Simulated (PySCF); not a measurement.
## A study: C₅H₁₀NO, doublet, SMILES `C[CH]1C[CH](C)N1[O]`

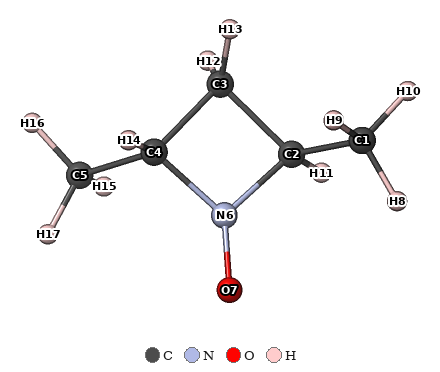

The molecule, with its atoms numbered as below. No frequency check shows the geometry to be a minimum.

Geometry (Å), atoms numbered from 1:

```
C1      -2.2934    0.2575   -0.1847
C2      -0.9434    0.3481    0.5106
C3       0.0486    1.3979   -0.0236
C4       0.9617    0.2454   -0.4820
C5       2.3486    0.1652    0.1367
N6       0.0040   -0.6763    0.1038
O7      -0.1310   -1.9245   -0.0261
H8      -2.7794   -0.6763    0.0869
H9      -2.1653    0.2771   -1.2646
H10     -2.9268    1.0886    0.1150
H11     -1.0903    0.3569    1.5974
H12      0.4899    2.0333    0.7399
H13     -0.3462    2.0143   -0.8268
H14      1.0386    0.1261   -1.5701
H15      2.2900    0.2947    1.2148
H16      2.9901    0.9381   -0.2796
H17      2.7863   -0.8077   -0.0724
```

### 1. Bonding charge

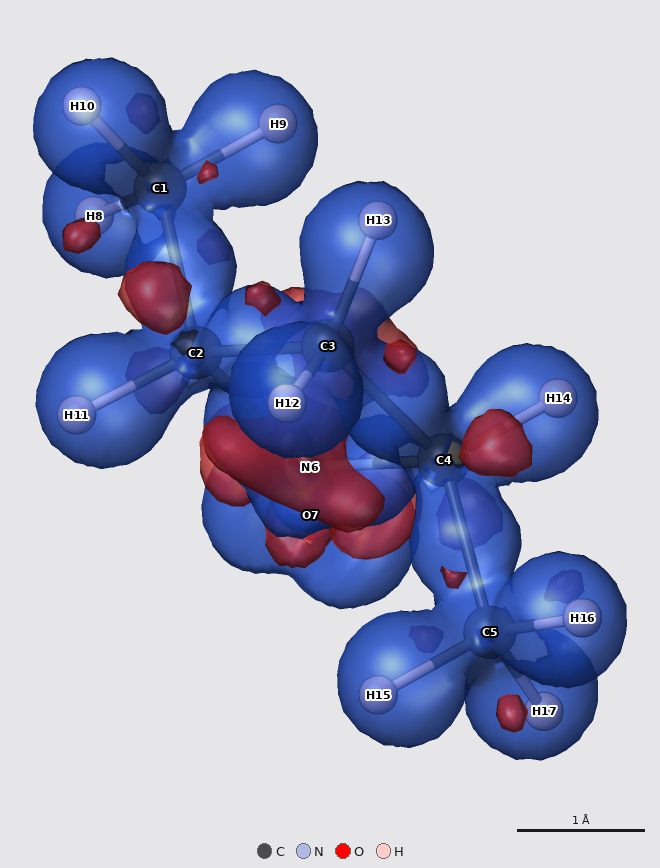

Deformation density (molecule less spherical, spin-averaged free atoms at the same positions), surfaces at ±0.1 e/Å³; blue: gain, red: loss.

PySCF calculation, BP86/def2-SVPD, gas phase; geometry: GFN2-xTB. The stability of the open-shell solution wasn't checked. GFN2-xTB doesn't know the spin state, so this open-shell geometry is rough.

Question: Describe the bonding that the map shows.

Answer: The five largest and four smallest: C2–H11: +0.68 e/Å³ at the bond critical point (bond length 1.10 Å). C4–H14: +0.68 e/Å³ at the bond critical point (bond length 1.10 Å). C3–H12: +0.66 e/Å³ at the bond critical point (bond length 1.09 Å). C3–H13: +0.66 e/Å³ at the bond critical point (bond length 1.09 Å). C1–H8: +0.66 e/Å³ at the bond critical point (bond length 1.09 Å). C3–C4: +0.43 e/Å³ at the bond critical point (bond length 1.54 Å). N6–O7: +0.34 e/Å³ at the bond critical point (bond length 1.26 Å). C4–N6: +0.33 e/Å³ at the bond critical point (bond length 1.45 Å). C2–N6: +0.32 e/Å³ at the bond critical point (bond length 1.45 Å). In all, 3.5 electrons gather in the regions of gain relative to the promolecule.

Question: Where do the Hirshfeld charges lie?

Answer: The highest Hirshfeld charge is on N6 (+0.08 e), the lowest on O7 (−0.27 e).

### 2. Bond critical points

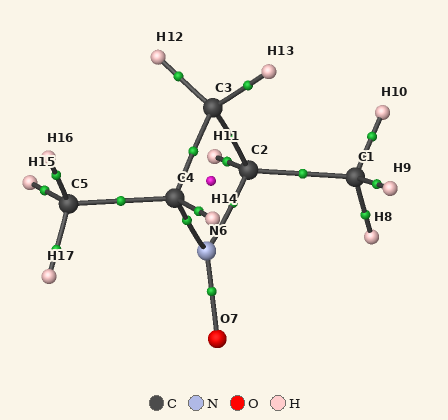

Molecular graph of the electron density (QTAIM): bond paths, bond critical points (green), ring points (magenta, if any); weak paths are dashed.

Question: How many critical points of each kind are there, and does the count close?

Answer: 17 nuclei, 17 bond, 1 ring and 0 cage critical points: 17 − 17 + 1 − 0 = 1, as the Poincaré–Hopf relation requires.

Question: What does the calculation give at each kind of bond critical point?

Answer:
```csv
bond,length (Å),ρ (a.u.),∇²ρ (a.u.),ε,H (a.u.)
N6–O7,1.262,0.446,−0.94,0.09,−0.547
C3–H12,1.087,0.277,−0.99,0.00,−0.294
C3–H13,1.087,0.277,−0.99,0.00,−0.294
C1–H8,1.087,0.276,−1.01,0.00,−0.296
C5–H17,1.087,0.276,−1.00,0.00,−0.295
C2–H11,1.097,0.276,−0.99,0.02,−0.290
C5–H15,1.087,0.275,−0.99,0.00,−0.293
C4–H14,1.097,0.275,−0.99,0.02,−0.289
C1–H9,1.088,0.275,−0.99,0.00,−0.293
C1–H10,1.087,0.274,−0.98,0.01,−0.292
C5–H16,1.087,0.274,−0.98,0.01,−0.292
C4–N6,1.453,0.272,−0.72,0.07,−0.315
C2–N6,1.453,0.272,−0.72,0.07,−0.313
C4–C5,1.521,0.244,−0.54,0.02,−0.193
C1–C2,1.521,0.244,−0.54,0.01,−0.192
C2–C3,1.540,0.239,−0.52,0.00,−0.188
C3–C4,1.540,0.239,−0.52,0.01,−0.188
```

Question: What kind of interaction is C1–H10?

Answer: Shared-shell (covalent): ρ = 0.274, ∇²ρ = −0.98, H = −0.292 a.u.

### 3. Local ionisation energy

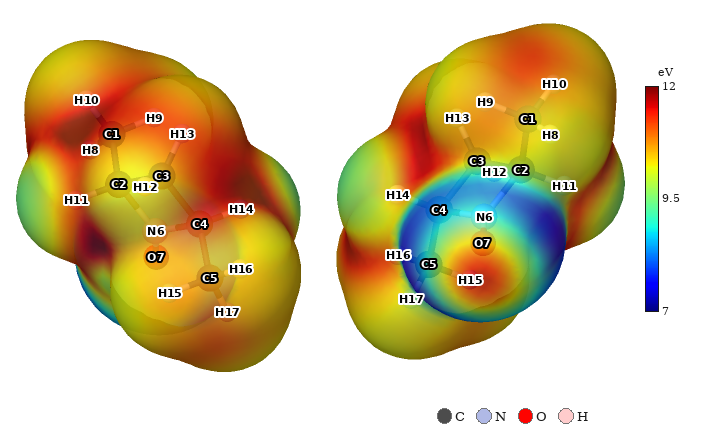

Average local ionisation energy on the surface of electron density 0.001 a.u. (back view left, front view right).

Question: Locate the minima of the map.

Answer: The lowest value is 7.6 eV, 1.9 Å from O7, and at like points elsewhere. Further minima include 9.4 eV, 1.4 Å from H14; 10.1 eV, 1.4 Å from H15, and at like points elsewhere. For comparison, the highest occupied orbital lies at −4.1 eV.

### 4. Spin density

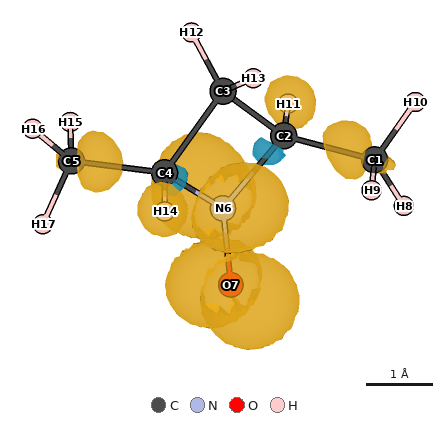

Spin density ρα − ρβ at ±0.02 e/Å³ (yellow: excess α, teal: excess β).

Question: Where is the unpaired spin?

Answer: Hirshfeld spin populations: O7 +0.46 and N6 +0.37. ⟨S²⟩ = 0.75, as for a pure state.

### 5. In an electric field

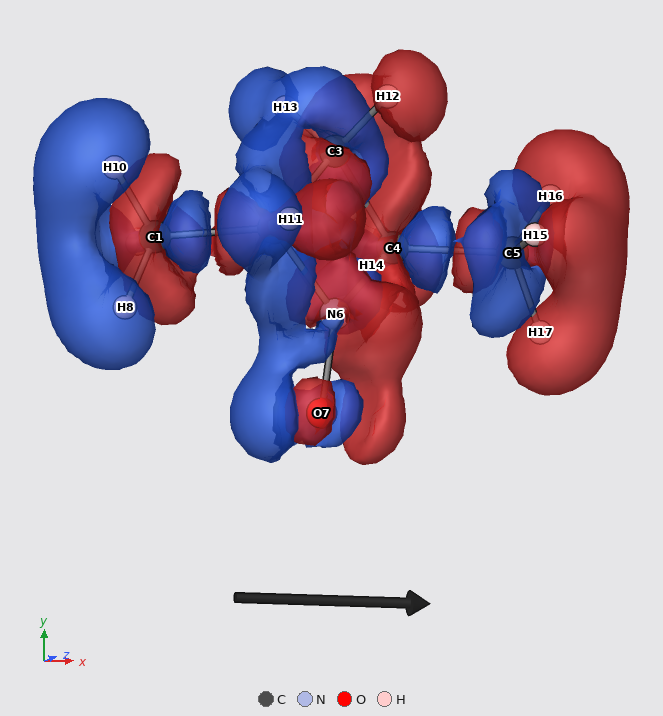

Change of the electron density in a uniform field of 0.51 V/Å along +x (arrow), surfaces at ±0.003 e/Å³ (blue: gain, red: loss).

PySCF calculation, B3LYP/6-31+G*, gas phase; geometry: GFN2-xTB. The basis has diffuse s and p functions alone, which still leaves polarisabilities too small, most of all across bonds. The stability of the open-shell solution wasn't checked. GFN2-xTB doesn't know the spin state, so this open-shell geometry is rough.

The field was applied in both directions; the picture shows the one opposite to the script's first.

Question: What dipole is induced, and what polarisability does it imply?

Answer: The induced dipole is 1.98 D (along the field); α along this axis, from the fields in both directions, is 78 bohr³ (11.6 Å³).

### 6. Removing or adding an electron

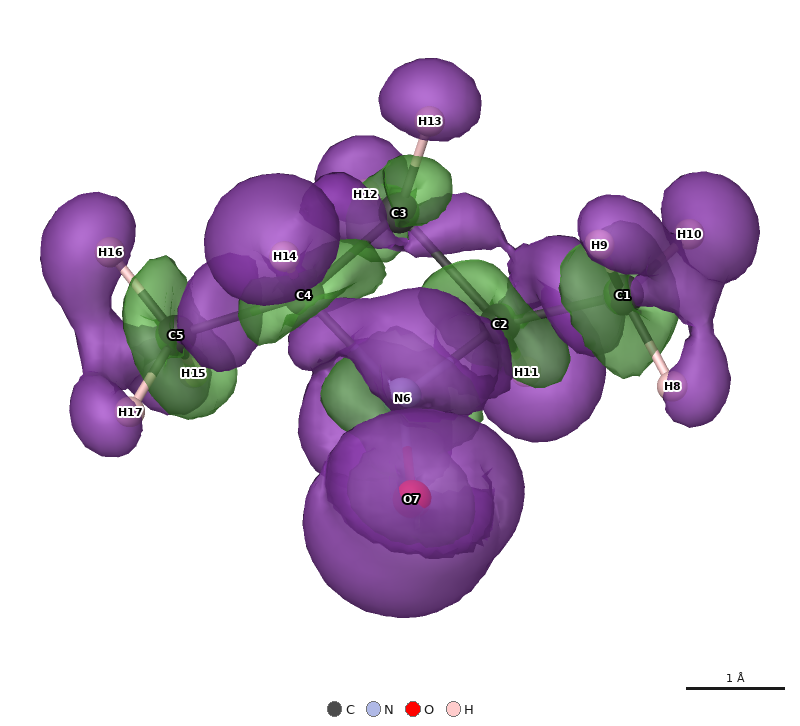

Fukui function f⁻ = ρ(N) − ρ(N−1) at fixed geometry, surfaces at ±0.015 e/Å³ (purple positive, green negative).

Level of theory: PBE/def2-SVP (PySCF), at a geometry from GFN2-xTB. GFN2-xTB doesn't know the spin state, so this open-shell geometry is rough.

Question: Which atoms respond most to the removal of an electron?

Answer: f⁻ (Hirshfeld-condensed) is largest on O7 (0.25) and N6 (0.17); the vertical ionisation energy is 7.23 eV (to the singlet cation, which needn't be its lowest state). Condensed values hint at sites of electrophilic attack but needn't mark the atom that reacts. Orbital relaxation makes it negative in places (0.29 e in all).

```json
{"atom": "C1", "f⁻": "+0.04", "charge": "−0.11"}
{"atom": "C2", "f⁻": "+0.04", "charge": "+0.03"}
{"atom": "C3", "f⁻": "+0.02", "charge": "−0.07"}
{"atom": "C4", "f⁻": "+0.04", "charge": "+0.03"}
{"atom": "C5", "f⁻": "+0.04", "charge": "−0.11"}
{"atom": "N6", "f⁻": "+0.17", "charge": "+0.08"}
{"atom": "O7", "f⁻": "+0.25", "charge": "−0.23"}
{"atom": "H8", "f⁻": "+0.03", "charge": "+0.04"}
{"atom": "H9", "f⁻": "+0.03", "charge": "+0.04"}
{"atom": "H10", "f⁻": "+0.04", "charge": "+0.04"}
{"atom": "H11", "f⁻": "+0.07", "charge": "+0.03"}
{"atom": "H12", "f⁻": "+0.03", "charge": "+0.04"}
{"atom": "H13", "f⁻": "+0.04", "charge": "+0.04"}
{"atom": "H14", "f⁻": "+0.07", "charge": "+0.03"}
{"atom": "H15", "f⁻": "+0.03", "charge": "+0.04"}
{"atom": "H16", "f⁻": "+0.04", "charge": "+0.04"}
{"atom": "H17", "f⁻": "+0.03", "charge": "+0.04"}
```

Cost: 3 timed runs behind this (inputs of 17 atoms) took 2.9 to 4 min of wall time each, on one thread of Intel Xeon at 2.5 GHz (Skylake/Cascade Lake). The hosts were shared with other jobs.
